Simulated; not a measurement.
**Molecular dynamics of BNH4Cl (part 1 of 3)**

- system: BNH4Cl, multiplicity 2
- method: UKS B3LYP/def2-SVP

It belongs to a series of runs on one base structure; here: dynamics from the highest image of the converged band.

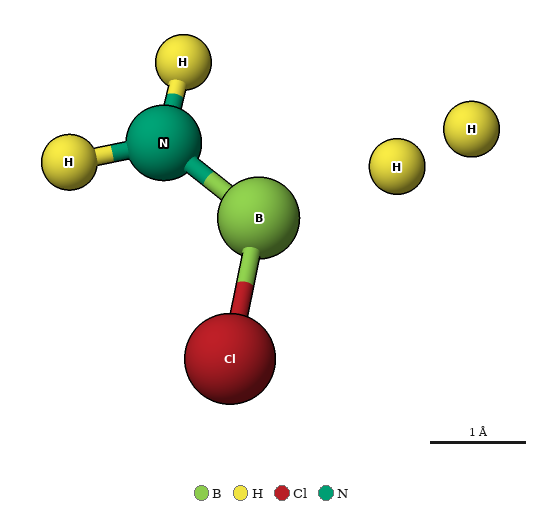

Figure 1. The starting structure (ball-and-stick view, seen at a tilt).

Input
```yaml
crystal:
  periodic: [false, false, false]
  atoms:
    - { symbol: B, position_ang: [0.014374, 0.07901, -0.111458] }
    - { symbol: H, position_ang: [-0.033206, -0.161913, 1.449501] }
    - { symbol: Cl, position_ang: [1.521262, 0.396061, -0.973388] }
    - { symbol: "N", position_ang: [-1.223584, 0.016892, -0.721779] }
    - { symbol: H, position_ang: [-2.071517, -0.167527, -0.1964] }
    - { symbol: H, position_ang: [-1.371742, 0.148748, -1.71957] }
    - { symbol: H, position_ang: [-0.169687, -0.311271, 2.328093] }
magnetization:
  spin_polarized: true
  initial_magnetization: 1
basis:
  gaussian: { orbitals: def2-SVP }
hamiltonian:
  xc: b3lyp
md:
  timestep: 0.5
  n_steps: 200
  ensemble: nve
  temperature: 100.0
  initial_velocities: maxwell_boltzmann
  seed: 9334
```

Run on 2 threads of Arm Neoverse V1, 24 GiB of memory available, shared host.

Run as:
```bash
dft run input.yaml --threads 2 --pin off --max-ram 3072MiB --backend cpu --events-out ev --progress --plain --runs-dir out
```

Log
```
Engine: dft, aarch64-unknown-linux-gnu
Functional definition: B3LYP
  parameter a0 = 0.2
  parameter ax = 0.72
  parameter ac = 0.81
  exchange = (1 - a0 - ax)*slater_x + ax*b88_x + a0*exact_x
  correlation = (1 - ac)*vwn_rpa_c + ac*lyp_c
716 factors; integrals over basis functions are off by at most 4.6e-4 eV
mean field evaluation 1: about -14743.1860 eV, gradient 3.6e1 eV
mean field evaluation 2: about -14734.4846 eV, gradient 5.5e1 eV
mean field evaluation 4: about -14748.4350 eV, gradient 2.0e0 eV
mean field evaluation 8: about -14748.4886 eV, gradient 5.2e-2 eV
mean field evaluation 16: about -14748.4886 eV, gradient 2.9e-5 eV
mean field -14748.48861941 eV, -541.9969598786 hartree, gradient 2.9e-5 eV, S^2 0.757497; 0 other end points of the search recorded, 0 dependent functions left out
the calculation of the forces begins
reference -14748.48885040 eV, -541.9969683674 hartree; 17, 16 occupied and 49, 50 virtual orbitals, 716 factors
md step     0: t =     0.00 fs  T =   100.0 K  F+E_penalty+E_count = -14748.48861941 eV  E_kin = 0.064630 eV  conserved = -14748.42398941 eV  (28 SCF iters)
these checks for a lower state are left out or cut short: starts, cluster_reference, orbital_swaps, neighbouring_geometries, increment
716 factors; integrals over basis functions are off by at most 4.5e-4 eV
mean field -14748.48728594 eV, -541.9969108745 hartree, gradient 1.2e-5 eV, S^2 0.757358; 0 other end points of the search recorded, 0 dependent functions left out
the calculation of the forces begins
reference -14748.48751704 eV, -541.9969193672 hartree; 17, 16 occupied and 49, 50 virtual orbitals, 716 factors
md step     1: t =     0.50 fs  T =    98.0 K  F+E_penalty+E_count = -14748.48728594 eV  E_kin = 0.063324 eV  conserved = -14748.42396219 eV  (27 SCF iters)
[... from here on the SCF iterations and repeated set-up lines of each step are left out, up to the last step ...]
md step     2: t =     1.00 fs  T =    92.5 K  F+E_penalty+E_count = -14748.48367365 eV  E_kin = 0.059780 eV  conserved = -14748.42389406 eV  (27 SCF iters)
md step     3: t =     1.50 fs  T =    85.2 K  F+E_penalty+E_count = -14748.47885235 eV  E_kin = 0.055039 eV  conserved = -14748.42381335 eV  (27 SCF iters)
md step     4: t =     2.00 fs  T =    77.9 K  F+E_penalty+E_count = -14748.47409781 eV  E_kin = 0.050349 eV  conserved = -14748.42374867 eV  (26 SCF iters)
md step     5: t =     2.50 fs  T =    72.3 K  F+E_penalty+E_count = -14748.47043896 eV  E_kin = 0.046719 eV  conserved = -14748.42371952 eV  (26 SCF iters)
md step     6: t =     3.00 fs  T =    69.0 K  F+E_penalty+E_count = -14748.46834548 eV  E_kin = 0.044614 eV  conserved = -14748.42373160 eV  (27 SCF iters)
md step     7: t =     3.50 fs  T =    67.9 K  F+E_penalty+E_count = -14748.46763684 eV  E_kin = 0.043861 eV  conserved = -14748.42377604 eV  (27 SCF iters)
md step     8: t =     4.00 fs  T =    67.8 K  F+E_penalty+E_count = -14748.46762507 eV  E_kin = 0.043793 eV  conserved = -14748.42383230 eV  (26 SCF iters)
md step     9: t =     4.50 fs  T =    67.4 K  F+E_penalty+E_count = -14748.46744277 eV  E_kin = 0.043568 eV  conserved = -14748.42387461 eV  (27 SCF iters)
md step    10: t =     5.00 fs  T =    65.9 K  F+E_penalty+E_count = -14748.46644811 eV  E_kin = 0.042566 eV  conserved = -14748.42388189 eV  (26 SCF iters)
md step    11: t =     5.50 fs  T =    63.0 K  F+E_penalty+E_count = -14748.46454727 eV  E_kin = 0.040698 eV  conserved = -14748.42384877 eV  (28 SCF iters)
md step    12: t =     6.00 fs  T =    59.5 K  F+E_penalty+E_count = -14748.46226670 eV  E_kin = 0.038475 eV  conserved = -14748.42379150 eV  (28 SCF iters)
md step    13: t =     6.50 fs  T =    56.9 K  F+E_penalty+E_count = -14748.46049334 eV  E_kin = 0.036751 eV  conserved = -14748.42374219 eV  (26 SCF iters)
md step    14: t =     7.00 fs  T =    56.1 K  F+E_penalty+E_count = -14748.45998041 eV  E_kin = 0.036249 eV  conserved = -14748.42373106 eV  (27 SCF iters)
md step    15: t =     7.50 fs  T =    57.4 K  F+E_penalty+E_count = -14748.46089122 eV  E_kin = 0.037125 eV  conserved = -14748.42376667 eV  (26 SCF iters)
md step    16: t =     8.00 fs  T =    60.1 K  F+E_penalty+E_count = -14748.46267230 eV  E_kin = 0.038843 eV  conserved = -14748.42382944 eV  (27 SCF iters)
md step    17: t =     8.50 fs  T =    62.6 K  F+E_penalty+E_count = -14748.46435210 eV  E_kin = 0.040469 eV  conserved = -14748.42388345 eV  (27 SCF iters)
md step    18: t =     9.00 fs  T =    63.7 K  F+E_penalty+E_count = -14748.46508991 eV  E_kin = 0.041192 eV  conserved = -14748.42389773 eV  (27 SCF iters)
md step    19: t =     9.50 fs  T =    63.1 K  F+E_penalty+E_count = -14748.46465455 eV  E_kin = 0.040792 eV  conserved = -14748.42386221 eV  (27 SCF iters)
md step    20: t =    10.00 fs  T =    61.6 K  F+E_penalty+E_count = -14748.46358486 eV  E_kin = 0.039794 eV  conserved = -14748.42379099 eV  (29 SCF iters)
md step    21: t =    10.50 fs  T =    60.8 K  F+E_penalty+E_count = -14748.46297849 eV  E_kin = 0.039265 eV  conserved = -14748.42371367 eV  (26 SCF iters)
md step    22: t =    11.00 fs  T =    62.5 K  F+E_penalty+E_count = -14748.46403410 eV  E_kin = 0.040372 eV  conserved = -14748.42366257 eV  (27 SCF iters)
md step    23: t =    11.50 fs  T =    67.9 K  F+E_penalty+E_count = -14748.46754785 eV  E_kin = 0.043887 eV  conserved = -14748.42366080 eV  (27 SCF iters)
md step    24: t =    12.00 fs  T =    77.1 K  F+E_penalty+E_count = -14748.47355175 eV  E_kin = 0.049837 eV  conserved = -14748.42371508 eV  (27 SCF iters)
md step    25: t =    12.50 fs  T =    88.8 K  F+E_penalty+E_count = -14748.48121329 eV  E_kin = 0.057400 eV  conserved = -14748.42381318 eV  (27 SCF iters)
md step    26: t =    13.00 fs  T =   100.7 K  F+E_penalty+E_count = -14748.48903725 eV  E_kin = 0.065111 eV  conserved = -14748.42392583 eV  (28 SCF iters)
md step    27: t =    13.50 fs  T =   110.4 K  F+E_penalty+E_count = -14748.49533522 eV  E_kin = 0.071322 eV  conserved = -14748.42401297 eV  (28 SCF iters)
md step    28: t =    14.00 fs  T =   115.8 K  F+E_penalty+E_count = -14748.49885363 eV  E_kin = 0.074818 eV  conserved = -14748.42403558 eV  (27 SCF iters)
md step    29: t =    14.50 fs  T =   116.7 K  F+E_penalty+E_count = -14748.49936538 eV  E_kin = 0.075392 eV  conserved = -14748.42397317 eV  (28 SCF iters)
md step    30: t =    15.00 fs  T =   114.7 K  F+E_penalty+E_count = -14748.49795505 eV  E_kin = 0.074114 eV  conserved = -14748.42384118 eV  (27 SCF iters)
md step    31: t =    15.50 fs  T =   113.0 K  F+E_penalty+E_count = -14748.49674446 eV  E_kin = 0.073049 eV  conserved = -14748.42369508 eV  (27 SCF iters)
md step    32: t =    16.00 fs  T =   115.1 K  F+E_penalty+E_count = -14748.49801646 eV  E_kin = 0.074406 eV  conserved = -14748.42361036 eV  (26 SCF iters)
md step    33: t =    16.50 fs  T =   122.9 K  F+E_penalty+E_count = -14748.50307172 eV  E_kin = 0.079433 eV  conserved = -14748.42363861 eV  (26 SCF iters)
md step    34: t =    17.00 fs  T =   135.7 K  F+E_penalty+E_count = -14748.51146440 eV  E_kin = 0.087693 eV  conserved = -14748.42377159 eV  (26 SCF iters)
md step    35: t =    17.50 fs  T =   150.4 K  F+E_penalty+E_count = -14748.52114235 eV  E_kin = 0.097200 eV  conserved = -14748.42394260 eV  (28 SCF iters)
md step    36: t =    18.00 fs  T =   163.1 K  F+E_penalty+E_count = -14748.52946123 eV  E_kin = 0.105393 eV  conserved = -14748.42406773 eV  (27 SCF iters)
md step    37: t =    18.50 fs  T =   170.8 K  F+E_penalty+E_count = -14748.53446788 eV  E_kin = 0.110375 eV  conserved = -14748.42409293 eV  (28 SCF iters)
md step    38: t =    19.00 fs  T =   172.9 K  F+E_penalty+E_count = -14748.53574282 eV  E_kin = 0.111727 eV  conserved = -14748.42401604 eV  (27 SCF iters)
md step    39: t =    19.50 fs  T =   171.1 K  F+E_penalty+E_count = -14748.53445580 eV  E_kin = 0.110578 eV  conserved = -14748.42387737 eV  (28 SCF iters)
md step    40: t =    20.00 fs  T =   168.7 K  F+E_penalty+E_count = -14748.53275734 eV  E_kin = 0.109023 eV  conserved = -14748.42373460 eV  (26 SCF iters)
md step    41: t =    20.50 fs  T =   169.0 K  F+E_penalty+E_count = -14748.53288043 eV  E_kin = 0.109241 eV  conserved = -14748.42363951 eV  (26 SCF iters)
md step    42: t =    21.00 fs  T =   174.4 K  F+E_penalty+E_count = -14748.53631958 eV  E_kin = 0.112696 eV  conserved = -14748.42362387 eV  (29 SCF iters)
md step    43: t =    21.50 fs  T =   185.1 K  F+E_penalty+E_count = -14748.54332086 eV  E_kin = 0.119626 eV  conserved = -14748.42369462 eV  (26 SCF iters)
md step    44: t =    22.00 fs  T =   199.5 K  F+E_penalty+E_count = -14748.55277827 eV  E_kin = 0.128945 eV  conserved = -14748.42383278 eV  (27 SCF iters)
md step    45: t =    22.50 fs  T =   214.4 K  F+E_penalty+E_count = -14748.56255363 eV  E_kin = 0.138559 eV  conserved = -14748.42399480 eV  (28 SCF iters)
md step    46: t =    23.00 fs  T =   226.0 K  F+E_penalty+E_count = -14748.57019058 eV  E_kin = 0.146073 eV  conserved = -14748.42411758 eV  (27 SCF iters)
md step    47: t =    23.50 fs  T =   231.8 K  F+E_penalty+E_count = -14748.57391638 eV  E_kin = 0.149781 eV  conserved = -14748.42413520 eV  (27 SCF iters)
md step    48: t =    24.00 fs  T =   231.5 K  F+E_penalty+E_count = -14748.57364162 eV  E_kin = 0.149628 eV  conserved = -14748.42401315 eV  (27 SCF iters)
md step    49: t =    24.50 fs  T =   228.4 K  F+E_penalty+E_count = -14748.57141944 eV  E_kin = 0.147629 eV  conserved = -14748.42379034 eV  (27 SCF iters)
md step    50: t =    25.00 fs  T =   227.7 K  F+E_penalty+E_count = -14748.57077139 eV  E_kin = 0.147185 eV  conserved = -14748.42358656 eV  (27 SCF iters)
md step    51: t =    25.50 fs  T =   234.1 K  F+E_penalty+E_count = -14748.57483139 eV  E_kin = 0.151292 eV  conserved = -14748.42353915 eV  (26 SCF iters)
md step    52: t =    26.00 fs  T =   248.5 K  F+E_penalty+E_count = -14748.58430672 eV  E_kin = 0.160614 eV  conserved = -14748.42369287 eV  (25 SCF iters)
md step    53: t =    26.50 fs  T =   267.5 K  F+E_penalty+E_count = -14748.59683470 eV  E_kin = 0.172880 eV  conserved = -14748.42395421 eV  (27 SCF iters)
md step    54: t =    27.00 fs  T =   285.0 K  F+E_penalty+E_count = -14748.60838885 eV  E_kin = 0.184227 eV  conserved = -14748.42416233 eV  (26 SCF iters)
md step    55: t =    27.50 fs  T =   296.3 K  F+E_penalty+E_count = -14748.61569844 eV  E_kin = 0.191491 eV  conserved = -14748.42420756 eV  (26 SCF iters)
md step    56: t =    28.00 fs  T =   300.0 K  F+E_penalty+E_count = -14748.61795698 eV  E_kin = 0.193871 eV  conserved = -14748.42408642 eV  (26 SCF iters)
md step    57: t =    28.50 fs  T =   298.7 K  F+E_penalty+E_count = -14748.61694441 eV  E_kin = 0.193068 eV  conserved = -14748.42387620 eV  (26 SCF iters)
md step    58: t =    29.00 fs  T =   297.4 K  F+E_penalty+E_count = -14748.61587427 eV  E_kin = 0.192195 eV  conserved = -14748.42367928 eV  (26 SCF iters)
md step    59: t =    29.50 fs  T =   300.5 K  F+E_penalty+E_count = -14748.61779740 eV  E_kin = 0.194218 eV  conserved = -14748.42357929 eV  (26 SCF iters)
md step    60: t =    30.00 fs  T =   310.5 K  F+E_penalty+E_count = -14748.62426817 eV  E_kin = 0.200650 eV  conserved = -14748.42361846 eV  (26 SCF iters)
md step    61: t =    30.50 fs  T =   326.3 K  F+E_penalty+E_count = -14748.63467008 eV  E_kin = 0.210882 eV  conserved = -14748.42378767 eV  (26 SCF iters)
md step    62: t =    31.00 fs  T =   344.0 K  F+E_penalty+E_count = -14748.64637818 eV  E_kin = 0.222355 eV  conserved = -14748.42402355 eV  (26 SCF iters)
md step    63: t =    31.50 fs  T =   358.3 K  F+E_penalty+E_count = -14748.65579090 eV  E_kin = 0.231573 eV  conserved = -14748.42421812 eV  (27 SCF iters)
md step    64: t =    32.00 fs  T =   364.8 K  F+E_penalty+E_count = -14748.66003189 eV  E_kin = 0.235775 eV  conserved = -14748.42425692 eV  (29 SCF iters)
md step    65: t =    32.50 fs  T =   363.0 K  F+E_penalty+E_count = -14748.65867929 eV  E_kin = 0.234589 eV  conserved = -14748.42409075 eV  (27 SCF iters)
md step    66: t =    33.00 fs  T =   356.8 K  F+E_penalty+E_count = -14748.65441871 eV  E_kin = 0.230615 eV  conserved = -14748.42380324 eV  (26 SCF iters)
md step    67: t =    33.50 fs  T =   352.9 K  F+E_penalty+E_count = -14748.65169627 eV  E_kin = 0.228111 eV  conserved = -14748.42358490 eV  (26 SCF iters)
md step    68: t =    34.00 fs  T =   356.3 K  F+E_penalty+E_count = -14748.65384164 eV  E_kin = 0.230251 eV  conserved = -14748.42359058 eV  (26 SCF iters)
md step    69: t =    34.50 fs  T =   366.7 K  F+E_penalty+E_count = -14748.66077800 eV  E_kin = 0.236974 eV  conserved = -14748.42380389 eV  (26 SCF iters)
md step    70: t =    35.00 fs  T =   379.4 K  F+E_penalty+E_count = -14748.66925321 eV  E_kin = 0.245191 eV  conserved = -14748.42406261 eV  (26 SCF iters)
md step    71: t =    35.50 fs  T =   388.4 K  F+E_penalty+E_count = -14748.67524931 eV  E_kin = 0.251046 eV  conserved = -14748.42420365 eV  (26 SCF iters)
md step    72: t =    36.00 fs  T =   390.4 K  F+E_penalty+E_count = -14748.67647610 eV  E_kin = 0.252307 eV  conserved = -14748.42416937 eV  (27 SCF iters)
md step    73: t =    36.50 fs  T =   385.8 K  F+E_penalty+E_count = -14748.67333906 eV  E_kin = 0.249334 eV  conserved = -14748.42400529 eV  (26 SCF iters)
md step    74: t =    37.00 fs  T =   378.3 K  F+E_penalty+E_count = -14748.66830342 eV  E_kin = 0.244498 eV  conserved = -14748.42380567 eV  (27 SCF iters)
md step    75: t =    37.50 fs  T =   372.5 K  F+E_penalty+E_count = -14748.66443822 eV  E_kin = 0.240774 eV  conserved = -14748.42366384 eV  (26 SCF iters)
md step    76: t =    38.00 fs  T =   371.8 K  F+E_penalty+E_count = -14748.66393451 eV  E_kin = 0.240293 eV  conserved = -14748.42364194 eV  (26 SCF iters)
md step    77: t =    38.50 fs  T =   376.6 K  F+E_penalty+E_count = -14748.66712175 eV  E_kin = 0.243371 eV  conserved = -14748.42375110 eV  (26 SCF iters)
md step    78: t =    39.00 fs  T =   384.3 K  F+E_penalty+E_count = -14748.67231395 eV  E_kin = 0.248374 eV  conserved = -14748.42394007 eV  (27 SCF iters)
md step    79: t =    39.50 fs  T =   390.8 K  F+E_penalty+E_count = -14748.67664799 eV  E_kin = 0.252545 eV  conserved = -14748.42410345 eV  (27 SCF iters)
md step    80: t =    40.00 fs  T =   392.4 K  F+E_penalty+E_count = -14748.67772792 eV  E_kin = 0.253598 eV  conserved = -14748.42413035 eV  (26 SCF iters)
md step    81: t =    40.50 fs  T =   388.8 K  F+E_penalty+E_count = -14748.67527545 eV  E_kin = 0.251286 eV  conserved = -14748.42398921 eV  (26 SCF iters)
md step    82: t =    41.00 fs  T =   383.3 K  F+E_penalty+E_count = -14748.67151743 eV  E_kin = 0.247733 eV  conserved = -14748.42378395 eV  (27 SCF iters)
md step    83: t =    41.50 fs  T =   380.5 K  F+E_penalty+E_count = -14748.66958427 eV  E_kin = 0.245899 eV  conserved = -14748.42368484 eV  (27 SCF iters)
md step    84: t =    42.00 fs  T =   382.5 K  F+E_penalty+E_count = -14748.67099435 eV  E_kin = 0.247227 eV  conserved = -14748.42376729 eV  (27 SCF iters)
md step    85: t =    42.50 fs  T =   387.8 K  F+E_penalty+E_count = -14748.67454414 eV  E_kin = 0.250605 eV  conserved = -14748.42393940 eV  (27 SCF iters)
md step    86: t =    43.00 fs  T =   392.3 K  F+E_penalty+E_count = -14748.67762567 eV  E_kin = 0.253575 eV  conserved = -14748.42405028 eV  (29 SCF iters)
md step    87: t =    43.50 fs  T =   393.7 K  F+E_penalty+E_count = -14748.67846584 eV  E_kin = 0.254435 eV  conserved = -14748.42403125 eV  (26 SCF iters)
md step    88: t =    44.00 fs  T =   391.9 K  F+E_penalty+E_count = -14748.67722821 eV  E_kin = 0.253306 eV  conserved = -14748.42392210 eV  (27 SCF iters)
md step    89: t =    44.50 fs  T =   389.4 K  F+E_penalty+E_count = -14748.67550262 eV  E_kin = 0.251698 eV  conserved = -14748.42380415 eV  (27 SCF iters)
md step    90: t =    45.00 fs  T =   388.9 K  F+E_penalty+E_count = -14748.67508185 eV  E_kin = 0.251341 eV  conserved = -14748.42374063 eV  (27 SCF iters)
md step    91: t =    45.50 fs  T =   391.7 K  F+E_penalty+E_count = -14748.67694367 eV  E_kin = 0.253185 eV  conserved = -14748.42375897 eV  (28 SCF iters)
md step    92: t =    46.00 fs  T =   397.5 K  F+E_penalty+E_count = -14748.68078386 eV  E_kin = 0.256930 eV  conserved = -14748.42385387 eV  (27 SCF iters)
md step    93: t =    46.50 fs  T =   404.0 K  F+E_penalty+E_count = -14748.68510556 eV  E_kin = 0.261118 eV  conserved = -14748.42398731 eV  (27 SCF iters)
md step    94: t =    47.00 fs  T =   408.1 K  F+E_penalty+E_count = -14748.68785984 eV  E_kin = 0.263772 eV  conserved = -14748.42408762 eV  (27 SCF iters)
md step    95: t =    47.50 fs  T =   407.7 K  F+E_penalty+E_count = -14748.68759458 eV  E_kin = 0.263523 eV  conserved = -14748.42407202 eV  (27 SCF iters)
md step    96: t =    48.00 fs  T =   403.5 K  F+E_penalty+E_count = -14748.68469558 eV  E_kin = 0.260786 eV  conserved = -14748.42390991 eV  (26 SCF iters)
md step    97: t =    48.50 fs  T =   399.3 K  F+E_penalty+E_count = -14748.68174520 eV  E_kin = 0.258055 eV  conserved = -14748.42369061 eV  (26 SCF iters)
md step    98: t =    49.00 fs  T =   400.0 K  F+E_penalty+E_count = -14748.68208712 eV  E_kin = 0.258493 eV  conserved = -14748.42359382 eV  (26 SCF iters)
md step    99: t =    49.50 fs  T =   407.6 K  F+E_penalty+E_count = -14748.68714470 eV  E_kin = 0.263413 eV  conserved = -14748.42373199 eV  (26 SCF iters)
md step   100: t =    50.00 fs  T =   419.0 K  F+E_penalty+E_count = -14748.69480727 eV  E_kin = 0.270788 eV  conserved = -14748.42401885 eV  (26 SCF iters)
md step   101: t =    50.50 fs  T =   427.8 K  F+E_penalty+E_count = -14748.70072106 eV  E_kin = 0.276482 eV  conserved = -14748.42423926 eV  (27 SCF iters)
md step   102: t =    51.00 fs  T =   429.0 K  F+E_penalty+E_count = -14748.70148059 eV  E_kin = 0.277239 eV  conserved = -14748.42424202 eV  (26 SCF iters)
md step   103: t =    51.50 fs  T =   422.3 K  F+E_penalty+E_count = -14748.69694606 eV  E_kin = 0.272904 eV  conserved = -14748.42404162 eV  (26 SCF iters)
md step   104: t =    52.00 fs  T =   412.1 K  F+E_penalty+E_count = -14748.69010739 eV  E_kin = 0.266335 eV  conserved = -14748.42377255 eV  (26 SCF iters)
md step   105: t =    52.50 fs  T =   404.6 K  F+E_penalty+E_count = -14748.68507714 eV  E_kin = 0.261492 eV  conserved = -14748.42358530 eV  (27 SCF iters)
md step   106: t =    53.00 fs  T =   404.1 K  F+E_penalty+E_count = -14748.68475392 eV  E_kin = 0.261183 eV  conserved = -14748.42357057 eV  (28 SCF iters)
md step   107: t =    53.50 fs  T =   411.0 K  F+E_penalty+E_count = -14748.68937168 eV  E_kin = 0.265640 eV  conserved = -14748.42373179 eV  (27 SCF iters)
```

Time and hardware: the B3LYP/def2-SVP dynamics run behind this (7 atoms in its input) needed 4.4 min of wall time on 2 threads of Arm Neoverse V1. The machine was shared with other jobs. The program was a development build.
